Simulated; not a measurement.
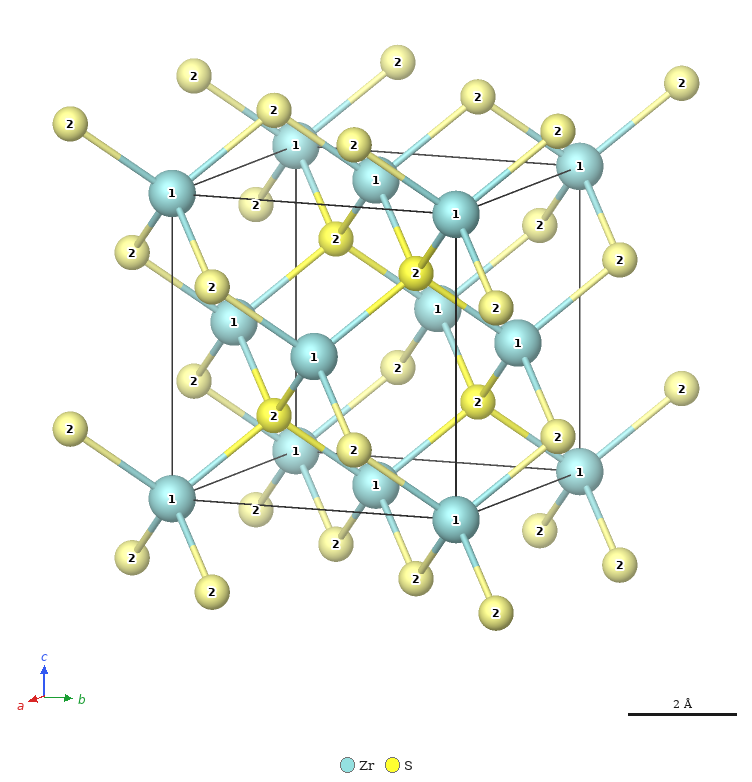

The structure as given in the input (ball-and-stick view of the cell 4 times as large as that of the calculation, set on its symmetry axes, seen slightly off an axis; neighbours outside the cell are drawn fainter; atoms are numbered from 1 in the order of the input). An atom can appear more than once, as a periodic image.

# Run report: ZrS, geometry relaxation

- system: ZrS (2 atoms in the cell)
- method: DFT, PBE, PAW with the program's default frozen-core files, scalar-relativistic, no spin polarisation

The structure was built on a prototype by a generator; it need not be a known phase. It belongs to a series of runs on one base structure; here: cell relaxed at zero pressure. Figures and captions count atoms from 1; the log counts them from 0 in places.

**Input file**
```yaml
crystal:
  lattice:
    - [0.0, 2.8784954232, 2.8784954232]
    - [2.8784954232, 0.0, 2.8784954232]
    - [2.8784954232, 2.8784954232, 0.0]
  atoms:
    - { symbol: Zr, position: [0.0, 0.0, 0.0] }
    - { symbol: S, position: [0.25, 0.25, 0.25] }
kpoints:
  mp_grid: { grid: [13, 13, 13] }
scf:
  occupations: { method: fermi_dirac, width: 0.05 }
hamiltonian:
  xc: pbe
  pseudopotentials: { kind: paw }
output:
  forces: true
  stress: true
relax:
  f_tol: 0.005
  max_steps: 40
  cell: {}
```

Launch command:
```bash
dft run input.yaml --threads 1 --pin off --max-ram 2048MiB --backend cpu --events-out ev --progress --plain --runs-dir out
```

**What the program printed**
```
Engine: dft, aarch64-unknown-linux-gnu
Pseudopotentials: kind: paw
Pseudopotential: Zr, paw, valence charge 12, recommended cutoff 420 eV (normal), Zr.paw
Pseudopotential: S, paw, valence charge 6, recommended cutoff 420 eV (normal), S.paw
Functional definition: PBE
  parameter kappa = 0.804
  parameter beta = 0.06672455060314922
  exchange = pbe_x(kappa = kappa, mu = beta*pi^2/3)
  correlation = pbe_c(beta = beta)
Crystal: 2 atoms, lattice volume = 47.701 Å³
Basis set: ecut = 420 eV, 941 PW (Γ), exchange–correlation on 60×60×60 points (8 copies of the dense FFT grid, shifted against one another)
Bands: 13, of which v1, the nominal top of the filled ones, is band 9 counted from 1 (8 counted from 0)
Symmetry: 24 space group operations
Space group: F-43m (ITA 216), of the structure as read, at distance tolerance 3.6e-5 Å
k-points: 84 of 2197 (time reversal used)
Non-local potential: Zr, projectors of the file, l = 0: 3, l = 1: 2, l = 2: 2, l = 3: 2
Non-local potential: S, projectors of the file, l = 0: 2, l = 1: 2, l = 2: 2
PAW form: soft (Blöchl's): semilocal exchange-correlation on the pseudo side does not see the compensation charge
PAW one-centre angular grid: Zr, 590 points (default); XC on 64 Gauss nodes
PAW one-centre angular grid: S, 110 points (default); XC on 64 Gauss nodes
Initial density: superposition of atomic densities (neutral atoms: chi_scale 0, normalization atom), corrected by the library's trained network
Initial wavefunctions: pseudopotential atomic-orbital guess
Functional: x = pbe(κ = 0.804, μ = 0.2195149727645171), c = pbe(β = 0.06672455060314922)
SCF iter   1: F=—  HF=-5087.874436 eV  |F-HF|=—  |Δ(HF+E_count)|=         —  Δρ=3.79e-3  dr2=7.39e-3  ethr=1.77e-3  ⟨swp⟩=5.3  Hψ=6462  notcnv=0
preconditioner: auto → Kerker (q_TF=auto, 2.319 Å⁻¹)  [metal: Δε(μ)=0.029 eV  Ē_g=7.928 eV  σ=0.050 eV  W_gap=0.15  n_scr=14 (ndim 8)  ℏωp=17.0 eV  f_vac=0.000  D(μ)=2.50/eV (n_scr^D=14)]
SCF iter   2: F=—  HF=-5087.872952 eV  |F-HF|=—  |Δ(HF+E_count)|=   1.48e-3  Δρ=2.34e-3  dr2=3.28e-3  ethr=4.11e-5  ⟨swp⟩=1.1  Hψ=1791  notcnv=0
SCF iter   3: F=—  HF=-5087.872971 eV  |F-HF|=—  |Δ(HF+E_count)|=   1.98e-5  Δρ=4.33e-4  dr2=1.33e-4  ethr=1.82e-5  ⟨swp⟩=2.7  Hψ=1482  notcnv=0
SCF iter   4: F=—  HF=-5087.872993 eV  |F-HF|=—  |Δ(HF+E_count)|=   2.12e-5  Δρ=1.42e-4  dr2=8.85e-6  ethr=7.41e-7  ⟨swp⟩=2.2  Hψ=1334  notcnv=0
SCF iter   5: F=—  HF=-5087.872987 eV  |F-HF|=—  |Δ(HF+E_count)|=   5.57e-6  Δρ=2.01e-5  dr2=1.36e-7  ethr=4.92e-8  ⟨swp⟩=2.1  Hψ=1449  notcnv=0
SCF iter   6: F=-5087.872987 eV  HF=-5087.872987 eV  |F-HF|=1.35e-8  |Δ(HF+E_count)|=   1.96e-7  Δρ=4.58e-6  dr2=1.32e-8  ethr=5.56e-10  ⟨swp⟩=4.0  Hψ=3709  notcnv=0
SCF 1 converged in 6 iterations: F = -5087.872987 eV  dr2 = 1.32e-8
  greatest PAW one-centre occupation: 0.996 electrons in one spin orbital (limit 2), on the Zr atom at site 0 (counted from 0), in its partial waves of l = 0
relax step   1: F+E_penalty+E_count = -5087.87298730 eV  Δ(F+E_penalty+E_count) = +0.000e0 eV  max|allowed force component| = 1.874e-16 eV/Å  Δτ_max = 0.0000 Å  P = -0.444 GPa  Ω = 47.701 Å³  (6 SCF iters, dr2 threshold 1.00e-7 eV, accepted)
Crystal: 2 atoms, lattice volume = 47.404 Å³
Initial density: handed on by an earlier stage of this run
Initial wavefunctions: those handed on with the density
iter 1 solved again at ethr=2.64e-7 eV; its pass at ethr=3.10e-3 eV (dr2=4.76e-5 eV) is discarded
SCF iter   1: F=—  HF=-5087.873348 eV  |F-HF|=—  |Δ(HF+E_count)|=         —  Δρ=2.22e-4  dr2=4.18e-5  ethr=2.64e-7  ⟨swp⟩=2.0  Hψ=7118  notcnv=0
preconditioner: auto → Kerker (q_TF=auto, 2.322 Å⁻¹)  [metal: Δε(μ)=0.019 eV  Ē_g=7.970 eV  σ=0.050 eV  W_gap=0.09  n_scr=14 (ndim 8)  ℏωp=17.1 eV  f_vac=0.000  D(μ)=2.45/eV (n_scr^D=14)]
SCF iter   2: F=—  HF=-5087.873330 eV  |F-HF|=—  |Δ(HF+E_count)|=   1.78e-5  Δρ=1.41e-4  dr2=1.84e-5  ethr=2.32e-7  ⟨swp⟩=1.0  Hψ=1092  notcnv=0
SCF iter   3: F=—  HF=-5087.873326 eV  |F-HF|=—  |Δ(HF+E_count)|=   4.15e-6  Δρ=3.37e-5  dr2=8.13e-7  ethr=1.02e-7  ⟨swp⟩=2.1  Hψ=1424  notcnv=0
SCF iter   4: F=-5087.873327 eV  HF=-5087.873327 eV  |F-HF|=7.22e-8  |Δ(HF+E_count)|=   6.81e-7  Δρ=9.26e-6  dr2=5.21e-8  ethr=1.11e-9  ⟨swp⟩=4.4  Hψ=3764  notcnv=0
SCF 2 converged in 4 iterations: F = -5087.873327 eV  dr2 = 5.21e-8
relax step   2: F+E_penalty+E_count = -5087.87332705 eV  Δ(F+E_penalty+E_count) = -3.397e-4 eV  max|allowed force component| = 1.492e-16 eV/Å  Δτ_max = 0.0000 Å  P = +0.118 GPa  Ω = 47.404 Å³  energy of the carried Pulay correction = +3.476e-5 eV  (4 SCF iters, dr2 threshold 2.00e-7 eV, accepted)
Crystal: 2 atoms, lattice volume = 47.466 Å³
iter 1 solved again at ethr=1.22e-8 eV; its pass at ethr=3.10e-3 eV (dr2=2.19e-6 eV) is discarded
SCF iter   1: F=—  HF=-5087.873353 eV  |F-HF|=—  |Δ(HF+E_count)|=         —  Δρ=5.00e-5  dr2=1.91e-6  ethr=1.22e-8  ⟨swp⟩=2.0  Hψ=7108  notcnv=0
preconditioner: auto → Kerker (q_TF=auto, 2.321 Å⁻¹)  [metal: Δε(μ)=0.019 eV  Ē_g=7.965 eV  σ=0.050 eV  W_gap=0.09  n_scr=14 (ndim 8)  ℏωp=17.0 eV  f_vac=0.000  D(μ)=2.45/eV (n_scr^D=14)]
SCF iter   2: F=—  HF=-5087.873342 eV  |F-HF|=—  |Δ(HF+E_count)|=   1.04e-5  Δρ=3.09e-5  dr2=7.95e-7  ethr=1.06e-8  ⟨swp⟩=1.0  Hψ=1092  notcnv=0
SCF iter   3: F=-5087.873342 eV  HF=-5087.873342 eV  |F-HF|=1.12e-8  |Δ(HF+E_count)|=   2.34e-7  Δρ=6.29e-6  dr2=2.78e-8  ethr=1.93e-10  ⟨swp⟩=3.2  Hψ=4406  notcnv=0
SCF 3 converged in 3 iterations: F = -5087.873342 eV  dr2 = 2.78e-8
relax step   3: F+E_penalty+E_count = -5087.87334221 eV  Δ(F+E_penalty+E_count) = -1.516e-5 eV  max|allowed force component| = 1.469e-16 eV/Å  Δτ_max = 0.0000 Å  P = -0.001 GPa  Ω = 47.466 Å³  energy of the carried Pulay correction = +2.749e-5 eV  (3 SCF iters, dr2 threshold 3.47e-8 eV, accepted)
Initial wavefunctions: pseudopotential atomic-orbital guess (no wavefunctions were taken with the density)
iter 1 solved again at ethr=2.63e-8 eV; its pass at ethr=3.10e-3 eV (dr2=4.73e-6 eV) is discarded
SCF iter   1: F=—  HF=-5087.873327 eV  |F-HF|=—  |Δ(HF+E_count)|=         —  Δρ=7.42e-6  dr2=2.97e-8  ethr=2.63e-8  ⟨swp⟩=3.2  Hψ=9773  notcnv=0
SCF iter   2: F=—  HF=-5087.873316 eV  |F-HF|=—  |Δ(HF+E_count)|=   1.11e-5  Δρ=4.95e-6  dr2=1.57e-8  ethr=1.65e-10  ⟨swp⟩=1.5  Hψ=1226  notcnv=0
SCF iter   3: F=—  HF=-5087.873316 eV  |F-HF|=—  |Δ(HF+E_count)|=   9.88e-9  Δρ=1.35e-6  dr2=1.54e-9  ethr=8.70e-11  ⟨swp⟩=2.3  Hψ=1479  notcnv=0
SCF iter   4: F=—  HF=-5087.873316 eV  |F-HF|=—  |Δ(HF+E_count)|=   1.25e-9  Δρ=4.64e-7  dr2=9.73e-11  ethr=8.56e-12  ⟨swp⟩=2.0  Hψ=1505  notcnv=0
SCF iter   5: F=-5087.873316 eV  HF=-5087.873316 eV  |F-HF|=1.00e-11  |Δ(HF+E_count)|=  1.54e-10  Δρ=1.35e-7  dr2=1.68e-11  ethr=1.00e-12  ⟨swp⟩=5.9  Hψ=4605  notcnv=0
SCF 4 converged in 5 iterations: F = -5087.873316 eV  dr2 = 1.68e-11
relax step   4: F+E_penalty+E_count = -5087.87331582 eV  Δ(F+E_penalty+E_count) = +2.639e-5 eV  max|allowed force component| = 1.446e-16 eV/Å  Δτ_max = 0.0000 Å  P = -0.001 GPa  Ω = 47.466 Å³  stress off target by 1.47e-3 GPa  SCF on the basis re-selected at this cell (its energy is not comparable with the rows above)  (5 SCF iters)
```

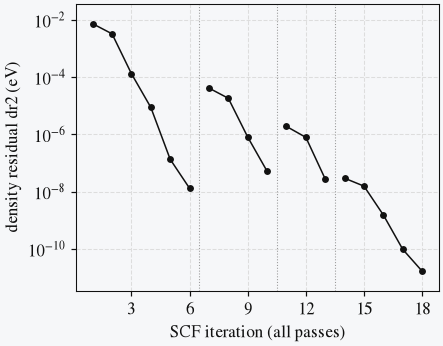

Convergence of the self-consistent field: density residual dr2 against the SCF iteration. The dotted lines part the SCF passes of the relaxation: geometry steps, rejected trials and re-solves on a re-selected basis. The passes take 6, 4, 3 and 5 iterations.

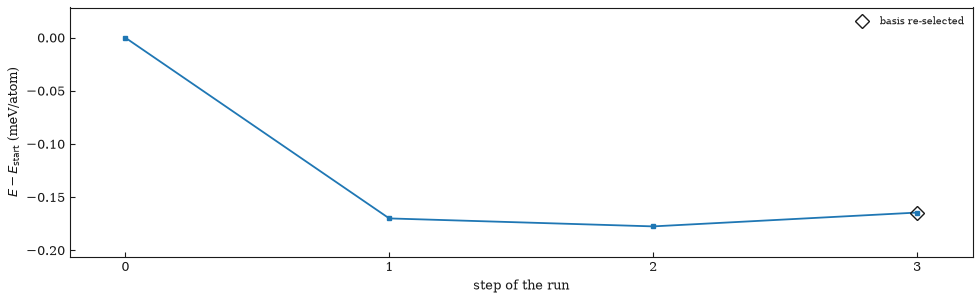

Progress of the relaxation, step by step (the first geometry is step 0 here and step 1 in the log). The energy falls by 0.2 meV per atom in 2 geometry steps. All forces vanish by symmetry, so only the cell relaxes. Pressure: −0.44 GPa at the start and 0.00 GPa at the end. No atom moves by more than 0.005 Å relative to the cell. A last SCF at the same geometry on a re-selected plane-wave basis shifts the energy by +0.0 meV per atom.

```
basis re-selected at this cell: Δ(F+E_penalty+E_count) = +2.639e-5 eV, ΔP = -0.000 GPa vs the last step (what re-selecting the basis moved, of the pressure what is left beyond the Pulay correction that the steps carried, after the strain that the cell walked since its last selection, with what the two solves' SCF thresholds leave and, on support functions, any second-order correction that the steps lacked; it is no measure of the basis error at this ecutwfc). This SCF's stress stands 1.47e-3 GPa from its target on what of the cell is left free (relax.cell.stress_tol is 5.00e-2 GPa) and its largest allowed force component is 1.45e-16 eV/Å (relax.f_tol is 5.00e-3 eV/Å): within both
SCF converged after 5 iterations
Free energy (F): -5087.873316 eV
Harris-Foulkes:  -5087.873316 eV  (|F-HF|=1.00e-11)
Internal energy: -5087.853793 eV  (E = F + TS)
E sigma→0 (E₀):  -5087.863554 eV
Entropy (-TS):   -0.019523 eV (-9.762 meV/atom)
Fermi energy:    10.206840 eV
--- Per-component energies (eV) ---
  E_band       = -144.374548
  E_kinetic    = 442.481345
  E_local      = -962.093366  (includes V_loc(G=0)·N_el)
  E_nonlocal   = 108.326933
  E_hartree    = 315.765621
  E_xc         = -259.288874
  E_vxc        = -279.117754  (∫ρ·V_xc dr)
  E_paw        = -3554.581430  (= ΣΔE_a)
  E_vpaw       = -85.502945  (= ΣTr[D̂ρ^β])
  E_aug_tail   = 0.000026  (compensation charges beyond the density's cutoff)
  E_ewald      = -1178.464047
  E_smearing   = -0.019523  (= −TS)
  E_closure    = -0.000000  (closes the sum)
  Σ components = -5087.873316   (vs F -5087.873316, Δ=0.00e0)
--- Forces (eV/Å), atoms counted from 1 ---
  atom   1  Zr     0.00000000    -0.00000000    -0.00000000
  atom   2  S      0.00000000     0.00000000     0.00000000
  max |Σ_I F_I| component: 1.76e-16 eV/Å
--- Stress (GPa, compression-positive) ---
       -0.001473      -0.000000      -0.000000
       -0.000000      -0.001473       0.000000
       -0.000000       0.000000      -0.001473
  P = ⅓ Tr σ = -0.0015 GPa (-0.015 kbar)
--- Relaxed structure (3 steps of the walk, 3 accepted, 1 SCFs on fresh bases) ---
  F+E_penalty+E_count = -5087.87331582 eV   max|allowed force component| = 1.446e-16 eV/Å   (the final SCF, on the basis selected at the relaxed cell)
  cell:  # Å, volume = 47.4662 Å³
    - [1.6305190505265886e-33, 2.8737667975885453, 2.8737667975885453]
    - [2.8737667975885453, 1.1018742021136714e-33, 2.8737667975885453]
    - [2.8737667975885453, 2.8737667975885453, 2.7387624676813793e-33]
  atoms:
    - { symbol: Zr, position: [1.2823941622385978e-34, 1.6726880377025186e-34, 3.847182486715793e-34] }
    - { symbol: S, position: [0.25, 0.25, 0.25] }
```

**Trajectory as extended XYZ (Å, eV, eV/Å), 4 frames, from step=1 to step=4**
```
2
Lattice="0.0000 2.8785 2.8785 2.8785 0.0000 2.8785 2.8785 2.8785 0.0000" Properties=species:S:1:pos:R:3:forces:R:3 step=1 energy=-5087.87299 pressure_GPa=-0.44
Zr    0.0000    0.0000    0.0000    0.0000   0.0000   0.0000
S     1.4392    1.4392    1.4392    0.0000   0.0000   0.0000
2
Lattice="0.0000 2.8725 2.8725 2.8725 0.0000 2.8725 2.8725 2.8725 0.0000" Properties=species:S:1:pos:R:3:forces:R:3 step=2 energy=-5087.87333 pressure_GPa=0.12
Zr    0.0000    0.0000    0.0000    0.0000   0.0000   0.0000
S     1.4363    1.4363    1.4363    0.0000   0.0000   0.0000
2
Lattice="0.0000 2.8738 2.8738 2.8738 0.0000 2.8738 2.8738 2.8738 0.0000" Properties=species:S:1:pos:R:3:forces:R:3 step=3 energy=-5087.87334 pressure_GPa=-0.00
Zr    0.0000    0.0000    0.0000    0.0000   0.0000   0.0000
S     1.4369    1.4369    1.4369    0.0000   0.0000   0.0000
2
Lattice="0.0000 2.8738 2.8738 2.8738 0.0000 2.8738 2.8738 2.8738 0.0000" Properties=species:S:1:pos:R:3:forces:R:3 step=4 energy=-5087.87332 pressure_GPa=-0.00
Zr    0.0000    0.0000    0.0000    0.0000   0.0000   0.0000
S     1.4369    1.4369    1.4369    0.0000   0.0000   0.0000
```

**Key numbers**

- outcome: converged
- space group (tolerance 0.01 Å): F-43m (216)
- electrons treated: 18
- free energy: −5087.8733 eV
- Fermi energy: 10.207 eV
- pressure: 0.00 GPa
- final volume: 47.47 Å³
- largest force (length of the vector) at the end: under 0.001 eV/Å
- final cell: a = 4.064 Å, b = 4.064 Å, c = 4.064 Å, α = 60.00°, β = 60.00°, γ = 60.00°
- hardware: 1 thread of Arm Neoverse V1, 112 GiB of memory available, shared host
- wall time: 17 s
- peak memory: 0.37 GiB
